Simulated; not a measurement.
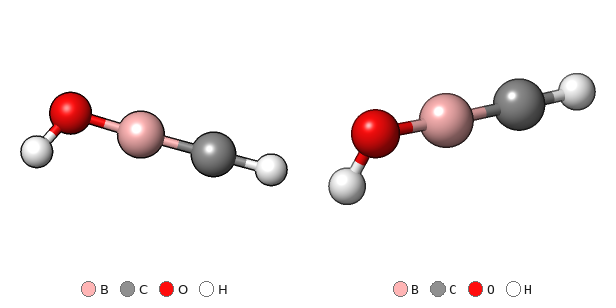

Two views of one molecule.

The species is neutral and a spin doublet. The geometry was computed by an optimisation with PBE-D4/def2-SVP. No frequency run is at hand to confirm it as a minimum.

**Which formula does it have?**

CH2BO, 5 atoms: 1 carbon, 2 hydrogen, 1 boron and 1 oxygen.

**How many bonds of each kind are drawn?**

1 C–B, 1 B–O, 1 O–H, 1 C–H. Sticks follow a distance rule.

Timing: a run of the calculation behind this (5 atoms in its input) needed 35 s on 2 threads of Arm Neoverse V2. The host was shared with other jobs. The program was a development build.
